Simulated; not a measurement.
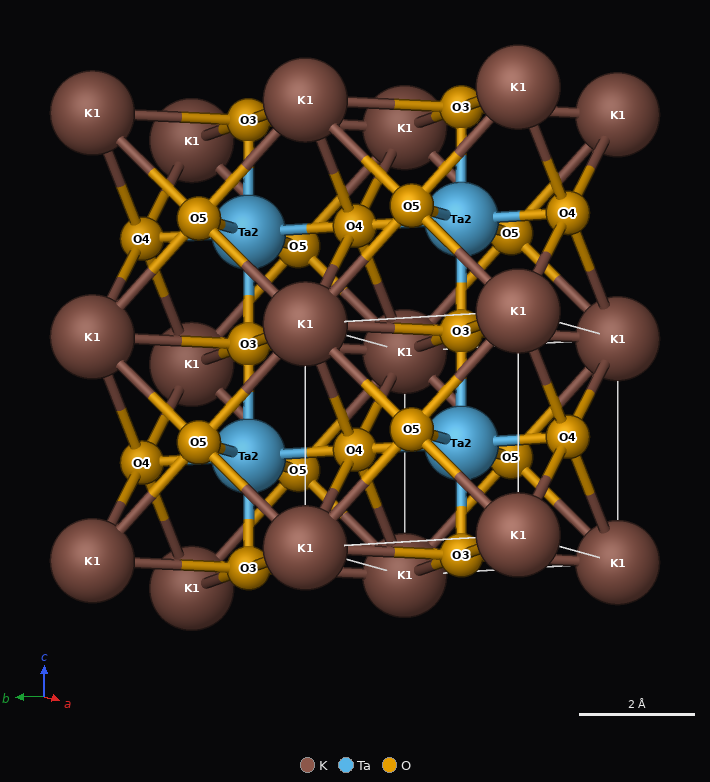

Fig. 1: The structure (ball-and-stick view of the cell of the calculation, repeated 1 × 2 × 2, seen at an oblique angle; atoms are numbered from 1 in the order of the input). An atom can appear more than once, as a periodic image.

Run report: KTaO3, band-structure calculation

The run: band-structure calculation of KTaO3 (P4/mmm, 5 atoms in the cell). Method and program: DFT, r2SCAN, plane waves, PAW, no spin polarisation.

The structure was built on a prototype by a generator; it need not be a known phase. The geometry comes from this level: r2SCAN (a point of a series of strains). It belongs to a series of runs on one base structure; here: epitaxial_xy strain +3.0%. Figures and captions count atoms from 1; the log counts them from 0 in places.

## Input
```yaml
crystal:
  lattice:
    - [4.1098350361, 0.0, 0.0]
    - [0.0, 4.1098350361, 0.0]
    - [0.0, 0.0, 3.9504497099]
  atoms:
    - { symbol: K, position: [0.0, 0.0, 0.0] }
    - { symbol: Ta, position: [0.5, 0.5, 0.5] }
    - { symbol: O, position: [0.5, 0.5, 0.0] }
    - { symbol: O, position: [0.5, 0.0, 0.5] }
    - { symbol: O, position: [0.0, 0.5, 0.5] }
kpoints:
  mp_grid: { grid: [6, 6, 6] }
  band_path:
    path: [[0.0, 0.0, 0.0], [0.0, 0.5, 0.0], [0.5, 0.5, 0.0], [0.5, 0.5, 0.5]]
    npoints: 1
hamiltonian:
  xc: r2scan
scf:
  occupations: { method: fixed }
  n_extra_bands: 5
output:
  forces: true
  stress: true
  eigenvalues: true
  write_density: true
  write_potential: true
  elf: true
  volumetric_format: npy
```

Hardware: 2 threads of AMD EPYC (Zen 3), 1656 GiB of memory available, shared host.

Launched with:
```bash
dft run input.yaml --threads 2 --pin off --max-ram 29491MiB --backend cpu --events-out ev --progress --plain --runs-dir out
```

## What the program printed
```
scf.n_extra_bands = 5 over 20 filled bands (N_el = 40.0): the run solves 25 bands
Engine: dft, x86_64-unknown-linux-gnu
Pseudopotentials: kind: paw
Pseudopotential: K, paw, valence charge 9, recommended cutoff 500 eV (meta_gga), K.paw
Pseudopotential: Ta, paw, valence charge 13, recommended cutoff 500 eV (meta_gga), Ta.paw
Pseudopotential: O, paw, valence charge 6, recommended cutoff 500 eV (meta_gga), O.paw
Functional definition: r2SCAN
  parameter k0 = 0.174
  parameter k1 = 0.065
  parameter a1 = 4.9479
  exchange = r2scan_x(k0 = k0, k1 = k1, a1 = a1)
  correlation = r2scan_c
Crystal: 5 atoms, lattice volume = 66.726 Å³
Basis set: ecut = 500 eV, 1711 PW (Γ), exchange–correlation on 120×120×120 points (64 copies of the dense FFT grid, shifted against one another)
Bands: 25, of which v1, the nominal top of the filled ones, is band 20 counted from 1 (19 counted from 0)
Symmetry: 16 space group operations
Space group: P4/mmm (ITA 123), of the structure as read, at distance tolerance 4.1e-5 Å
k-points: 40 of 216
Non-local potential: K, projectors of the file, l = 0: 3, l = 1: 2, l = 2: 2
Non-local potential: Ta, projectors of the file, l = 0: 3, l = 1: 2, l = 2: 2, l = 3: 1
Non-local potential: O, projectors of the file, l = 0: 2, l = 1: 2, l = 2: 1
PAW form: soft (Blöchl's): semilocal exchange-correlation on the pseudo side does not see the compensation charge
PAW frozen core: K, regenerated for the run's functional (the file was generated under x = pbe(κ = 0.804, μ = 0.2195149727645171), c = pbe(β = 0.06672455060314922))
PAW frozen core: Ta, regenerated for the run's functional (the file was generated under x = pbe(κ = 0.804, μ = 0.2195149727645171), c = pbe(β = 0.06672455060314922))
PAW frozen core: O, regenerated for the run's functional (the file was generated under x = pbe(κ = 0.804, μ = 0.2195149727645171), c = pbe(β = 0.06672455060314922))
PAW one-centre angular grid: K, 302 points (default); XC on 160 Gauss nodes
PAW one-centre angular grid: Ta, 590 points (default); XC on 160 Gauss nodes
PAW one-centre angular grid: O, 302 points (default); XC on 160 Gauss nodes
Initial density: superposition of atomic densities (neutral atoms: chi_scale 0, normalization atom), corrected by the library's trained network
Initial wavefunctions: pseudopotential atomic-orbital guess
Functional: x = r2scan, c = r2scan; τ floored in thin density (d = 2e-4 eV/Å³)
SCF iter   1: F=—  HF=-13199.162292 eV  |F-HF|=—  |Δ(HF+E_count)|=         —  Δρ=1.04e-2  dr2=9.01e-2  dr2_τ=2.25e-1  ethr=1.77e-3  ⟨swp⟩=4.8  Hψ=4248  notcnv=0  defer=103
preconditioner: auto → Resta (q_TF=auto, 2.505 Å⁻¹)  ε∞=4.3  [insulator: Δε(μ)=2.666 eV  Ē_g=13.717 eV  n_scr=18 (ndim 8)  ℏωp=24.9 eV  f_vac=0.017  ε∞_Penn≈4.3]
SCF iter   2: F=—  HF=-13199.219843 eV  |F-HF|=—  |Δ(HF+E_count)|=   5.76e-2  Δρ=5.34e-3  dr2=7.34e-3  dr2_τ=4.65e-3  ethr=2.25e-4  ⟨swp⟩=2.6  Hψ=2040  notcnv=0  defer=110
SCF iter   3: F=—  HF=-13199.220046 eV  |F-HF|=—  |Δ(HF+E_count)|=   2.03e-4  Δρ=2.25e-3  dr2=2.26e-3  dr2_τ=2.24e-4  ethr=1.84e-5  ⟨swp⟩=3.0  Hψ=1646  notcnv=0  defer=114
SCF iter   4: F=—  HF=-13199.219937 eV  |F-HF|=—  |Δ(HF+E_count)|=   1.09e-4  Δρ=3.65e-4  dr2=5.72e-5  dr2_τ=1.19e-5  ethr=5.64e-6  ⟨swp⟩=2.1  Hψ=1419  notcnv=0  defer=115
SCF iter   5: F=—  HF=-13199.219953 eV  |F-HF|=—  |Δ(HF+E_count)|=   1.61e-5  Δρ=1.53e-4  dr2=1.18e-5  dr2_τ=2.32e-6  ethr=1.43e-7  ⟨swp⟩=2.0  Hψ=1554  notcnv=0  defer=46
SCF iter   6: F=—  HF=-13199.219955 eV  |F-HF|=—  |Δ(HF+E_count)|=   1.80e-6  Δρ=4.55e-5  dr2=1.45e-6  dr2_τ=1.13e-7  ethr=2.96e-8  ⟨swp⟩=2.1  Hψ=1556  notcnv=0  defer=45
SCF iter   7: F=—  HF=-13199.219955 eV  |F-HF|=—  |Δ(HF+E_count)|=   2.25e-7  Δρ=1.91e-5  dr2=2.75e-7  dr2_τ=1.76e-8  ethr=3.62e-9  ⟨swp⟩=2.0  Hψ=1573  notcnv=0  defer=45
SCF iter   8: F=-13199.219955 eV  HF=-13199.219955 eV  |F-HF|=6.56e-9  |Δ(HF+E_count)|=   2.41e-8  Δρ=3.75e-6  dr2=1.23e-8  dr2_τ=2.03e-10  ethr=2.50e-10  ⟨swp⟩=14.2  Hψ=7591  notcnv=0
SCF 1 converged in 8 iterations: F = -13199.219955 eV  dr2 = 1.23e-8
  greatest PAW one-centre occupation: 0.998 electrons in one spin orbital (limit 2), on the Ta atom at site 1 (counted from 0), in its partial waves of l = 0
NSCF: frozen V_eff on 4 k-points
SCF converged after 8 iterations
Free energy (F): -13199.219955 eV
Harris-Foulkes:  -13199.219955 eV  (|F-HF|=6.56e-9)
Internal energy: -13199.219955 eV  (E = F + TS)
E sigma→0 (E₀):  -13199.219955 eV
Fermi energy:    7.771637 eV
--- Per-component energies (eV) ---
  E_band       = -316.068196
  E_kinetic    = 1143.804082
  E_local      = -2286.404488  (includes V_loc(G=0)·N_el)
  E_nonlocal   = 167.593840
  E_hartree    = 798.157759
  E_xc         = -558.344853
  E_vxc        = -724.521895  (∫ρ·V_xc dr)
  E_paw        = -9689.856198  (= ΣΔE_a)
  E_vpaw       = -255.248557  (= ΣTr[D̂ρ^β])
  E_aug_tail   = 0.003091  (compensation charges beyond the density's cutoff)
  E_vtau       = 42.387770  (kinetic-family band-sum trace: ∫τ·v_τ [+ j·A + Jᵃ·Aᵃ] dr)
  E_ewald      = -2773.124900
  E_core_change = -1.048288  (= ΣΔE_core)
  E_smearing   = -0.000000  (= −TS)
  E_closure    = -0.000000  (closes the sum)
  Σ components = -13199.219955   (vs F -13199.219955, Δ=0.00e0)
--- Forces (eV/Å), atoms counted from 1 ---
  atom   1  K     -0.00000000    -0.00000000     0.00000000
  atom   2  Ta     0.00000000     0.00000000     0.00000000
  atom   3  O      0.00000000     0.00000000     0.00000000
  atom   4  O      0.00000000    -0.00000000     0.00000000
  atom   5  O      0.00000000     0.00000000     0.00000000
  max |Σ_I F_I| component: 7.02e-29 eV/Å
--- Stress (GPa, compression-positive) ---
      -13.006618       0.000000       0.000000
        0.000000     -13.006618       0.000000
        0.000000       0.000000       0.001817
  P = ⅓ Tr σ = -8.6705 GPa (-86.705 kbar)
--- Band table (eV; the first three rows and the last of 40) ---
  k-point 0: bands = ["-61.9256", "-27.7037", "-27.6479", "-27.6479", "-20.6750", "-10.7839", "-10.0321", "-9.7797", "-3.4671", "-3.4671", "-3.4094", "5.1526", "5.1526", "5.3145", "6.6166", "6.6166", "6.8686", "7.0948", "7.0948", "7.1025", "10.1797", "10.2323", "10.2323", "14.0085", "14.2752"]
  k-point 1: bands = ["-61.9255", "-27.7314", "-27.6469", "-27.6469", "-20.6688", "-10.5614", "-9.9989", "-9.7735", "-3.4563", "-3.4563", "-3.3909", "4.4647", "5.1071", "5.1071", "6.1905", "6.1905", "6.5522", "6.7391", "7.0310", "7.0310", "10.2191", "11.0356", "11.0356", "14.0202", "14.7248"]
  k-point 2: bands = ["-61.9253", "-27.7861", "-27.6448", "-27.6448", "-20.6565", "-10.3157", "-9.7610", "-9.6714", "-3.4345", "-3.4345", "-3.3528", "2.7042", "4.9771", "4.9771", "5.6154", "5.6154", "6.0037", "6.4967", "6.9565", "6.9565", "10.3004", "12.4508", "12.4508", "14.0398", "15.5367"]
  k-point 39: bands = ["-61.9246", "-27.8075", "-27.7051", "-27.7051", "-20.6304", "-9.3483", "-9.0836", "-9.0836", "-3.6685", "-3.6492", "-3.6492", "1.8610", "2.5168", "2.6760", "3.7717", "3.7717", "4.2380", "7.7028", "7.7028", "7.7716", "13.9635", "14.3185", "14.3185", "17.0777", "17.3092"]
```

## File bands.tsv
```
# k_distance	band_0	band_1	band_2	band_3	band_4	band_5	band_6	band_7	band_8	band_9	band_10	band_11	band_12	band_13	band_14	band_15	band_16	band_17	band_18	band_19	band_20	band_21	band_22	band_23	band_24
# fermi_ev = 7.771637
# lock_threshold_ev = 1e-6
# [0, 0, 0] at k_distance = 0.000000
# [0, 0.5, 0] at k_distance = 0.764408
# [0.5, 0.5, 0] at k_distance = 1.528817
# [0.5, 0.5, 0.5] at k_distance = 2.324066
# levels_relative_to = fermi_ev
# free_energy_ev = -13199.219955
# largest_residual_norms_ev = 6.484e-4 1.026e-3 1.691e-4 1.006e-3 1.030e-3 6.519e-4 5.811e-4 6.508e-4 3.631e-4 3.995e-4 3.735e-4 6.799e-4 2.019e-3 9.541e-4 1.096e-3 1.107e-3 4.457e-4 9.072e-4 1.424e-3 1.337e-3 1.487e-3 1.357e-3 1.414e-3 1.318e-3 1.803e-3
0.000000	-69.697280	-35.475318	-35.419580	-35.419580	-28.446654	-18.555501	-17.803784	-17.551329	-11.238714	-11.238714	-11.181068	-2.619035	-2.619035	-2.457138	-1.155069	-1.155069	-0.903023	-0.676846	-0.676846	-0.669163	2.408034	2.460617	2.460617	6.236852	6.503517
0.764408	-69.697000	-35.484256	-35.473041	-35.417260	-28.427900	-18.527534	-17.705288	-16.876538	-11.209042	-11.150431	-11.118662	-5.190998	-2.568924	-2.330189	-2.265382	-2.221357	-2.204998	-1.460609	-0.994786	-0.872953	2.576336	4.887545	4.889019	6.585200	8.660532
1.528817	-69.696722	-35.481296	-35.481296	-35.470785	-28.417734	-18.394771	-16.930769	-16.930769	-11.206942	-11.206942	-11.103402	-5.305731	-5.114829	-4.117436	-2.452268	-2.452268	-1.896900	-1.733245	-1.733245	-0.046067	4.917723	4.917723	6.072831	8.113126	10.367220
2.324066	-69.696204	-35.579168	-35.476764	-35.476764	-28.402065	-17.119983	-16.855226	-16.855226	-11.440179	-11.420807	-11.420807	-5.910607	-5.254885	-5.095630	-3.999943	-3.999943	-3.533684	-0.068875	-0.068875	0.000000	6.191896	6.546864	6.546864	9.306067	9.537590
```

## File rho_z.tsv
```
# z_ang	rho[e/angstrom^3]
# format = dft-planar-average/11
# lattice	4.109835036	0.000000000	0.000000000
# lattice	0.000000000	4.109835036	0.000000000
# lattice	0.000000000	0.000000000	3.950449710
# sites	5
# site	19	0.000000000	0.000000000	0.000000000
# site	73	2.054917518	2.054917518	1.975224855
# site	8	2.054917518	2.054917518	0.000000000
# site	8	2.054917518	0.000000000	1.975224855
# site	8	0.000000000	2.054917518	1.975224855
0.000000	8.282724e-1
0.131682	7.934039e-1
0.263363	6.943460e-1
0.395045	5.532961e-1
0.526727	4.078534e-1
0.658408	2.909715e-1
0.790090	2.154649e-1
0.921772	1.827108e-1
1.053453	1.959249e-1
1.185135	2.664523e-1
1.316817	4.052316e-1
1.448498	6.147025e-1
1.580180	8.731329e-1
1.711862	1.120361e0
1.843543	1.289906e0
1.975225	1.348195e0
2.106907	1.289906e0
2.238588	1.120361e0
2.370270	8.731329e-1
2.501951	6.147025e-1
2.633633	4.052316e-1
2.765315	2.664523e-1
2.896996	1.959249e-1
3.028678	1.827108e-1
3.160360	2.154649e-1
3.292041	2.909715e-1
3.423723	4.078534e-1
3.555405	5.532961e-1
3.687086	6.943460e-1
3.818768	7.934039e-1
```

## File v_z.tsv
```
# z_ang	v_es[eV]	v_tot[eV]
# format = dft-planar-average/11
# xc	r2scan
# density_cutoff_ev	2000
# datasets	K=:simpson_from_first_knot:soft:shift=0	Ta=:simpson_from_first_knot:soft:shift=0	O=:simpson_from_first_knot:soft:shift=0
# lattice	4.109835036	0.000000000	0.000000000
# lattice	0.000000000	4.109835036	0.000000000
# lattice	0.000000000	0.000000000	3.950449710
# sites	5
# site	19	0.000000000	0.000000000	0.000000000
# site	73	2.054917518	2.054917518	1.975224855
# site	8	2.054917518	2.054917518	0.000000000
# site	8	2.054917518	0.000000000	1.975224855
# site	8	0.000000000	2.054917518	1.975224855
0.000000	2.938612e0	-9.085897e0
0.131682	3.293893e0	-8.640324e0
0.263363	4.279600e0	-7.293905e0
0.395045	5.721671e0	-5.210287e0
0.526727	7.392617e0	-2.709165e0
0.658408	8.938023e0	-2.901431e-1
0.790090	9.739506e0	1.243137e0
0.921772	9.783167e0	1.561233e0
1.053453	9.180414e0	6.744536e-1
1.185135	8.096243e0	-1.233590e0
1.316817	6.242342e0	-4.488793e0
1.448498	3.333653e0	-8.935701e0
1.580180	2.502235e-1	-1.339706e1
1.711862	-2.458580e0	-1.712564e1
1.843543	-4.370052e0	-1.954618e1
1.975225	-5.065287e0	-2.038908e1
2.106907	-4.370052e0	-1.954618e1
2.238588	-2.458580e0	-1.712564e1
2.370270	2.502235e-1	-1.339706e1
2.501951	3.333653e0	-8.935701e0
2.633633	6.242342e0	-4.488793e0
2.765315	8.096243e0	-1.233590e0
2.896996	9.180414e0	6.744536e-1
3.028678	9.783167e0	1.561233e0
3.160360	9.739506e0	1.243137e0
3.292041	8.938023e0	-2.901431e-1
3.423723	7.392617e0	-2.709165e0
3.555405	5.721671e0	-5.210287e0
3.687086	4.279600e0	-7.293905e0
3.818768	3.293893e0	-8.640324e0
```

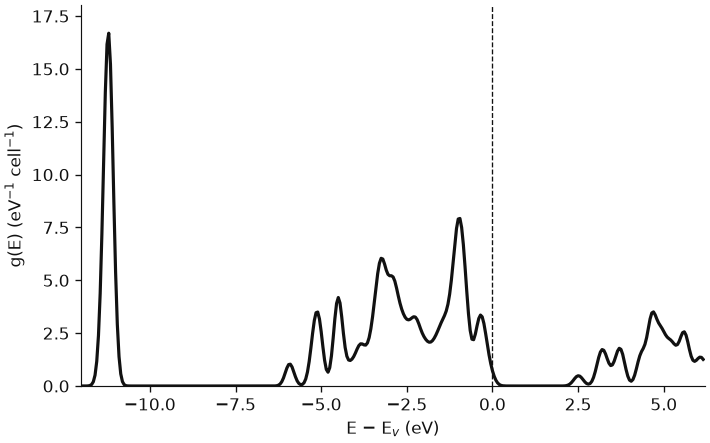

Fig. 2: Density of states (the curve is built from the levels of the k mesh with Gaussians 0.3 eV wide, which also blur the band edges), with energies from the valence-band top. There is a gap of 2.41 eV on the k-point mesh. Small ripples come from the finite k-point mesh.

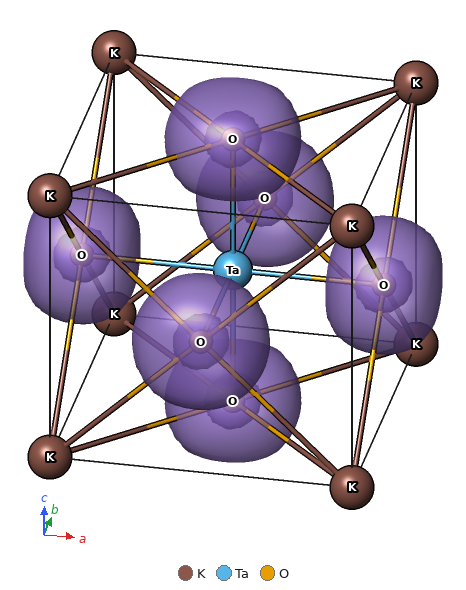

Fig. 3: Isosurface of the ELF at 0.7 (purple), seen at an oblique angle. Core shells and regions of very low density are left out. Sticks mark near contacts. The outline is the cell set on symmetry axes. Values along the shortest contacts: Ta–O (1.98 Å): the ELF peaks at about 0.85 in the valence shell of O, 0.6 Å from its nucleus, and drops to about 0.20 between the two atoms. Core electrons are frozen (PAW), so the fields are smoothed inside the atomic spheres.

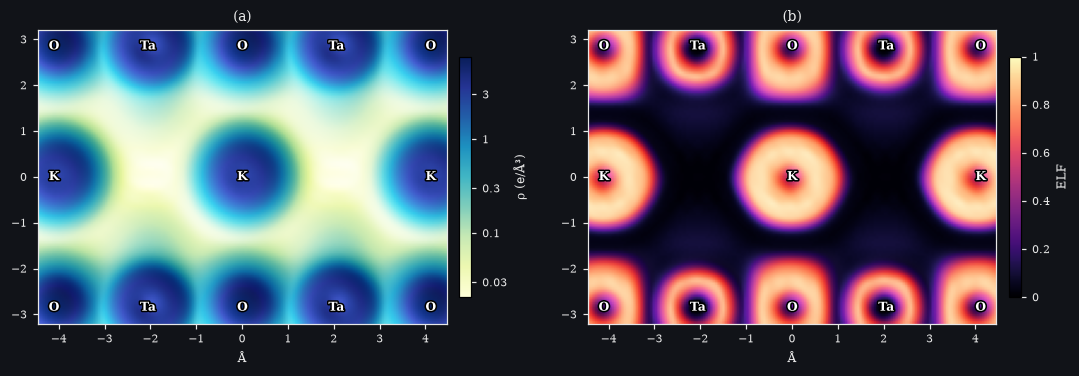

Fig. 4: (a) valence charge density (pseudo); (b) electron localisation function on the (101̄) plane of the conventional cell. K–O (2.85 Å): ρ is about 0.09 e/Å³ halfway; the ELF is about 0.05 at the midpoint, which marks a closed-shell, largely ionic contact. Ta–O (2.05 Å): ρ at the midpoint is about 0.74 e/Å³; the ELF peaks at about 0.80 in the valence shell of O, 0.6 Å from its nucleus, and drops to about 0.20 between the two atoms. Away from the nuclei the density in this plane falls to 0.02 e/Å³ at its lowest. The strong features right at K and Ta lie inside the PAW spheres (semicore, d or f shells) and say nothing about bonding.

## Summary

| quantity | value |
| --- | --- |
| outcome | converged |
| space group (tolerance 0.01 Å) | P4/mmm (123) |
| electrons treated | 40 |
| free energy | −13199.2200 eV |
| Fermi energy | 7.772 eV |
| gap on the k-point mesh | 2.41 eV |
| pressure | −8.67 GPa |
| largest force (length of the vector) | under 0.001 eV/Å |
| wall time | 4.2 s (CPU time 8 s) |
| peak memory | 0.64 GiB |

## Notes

Spin–orbit coupling is left out, which matters for Ta.
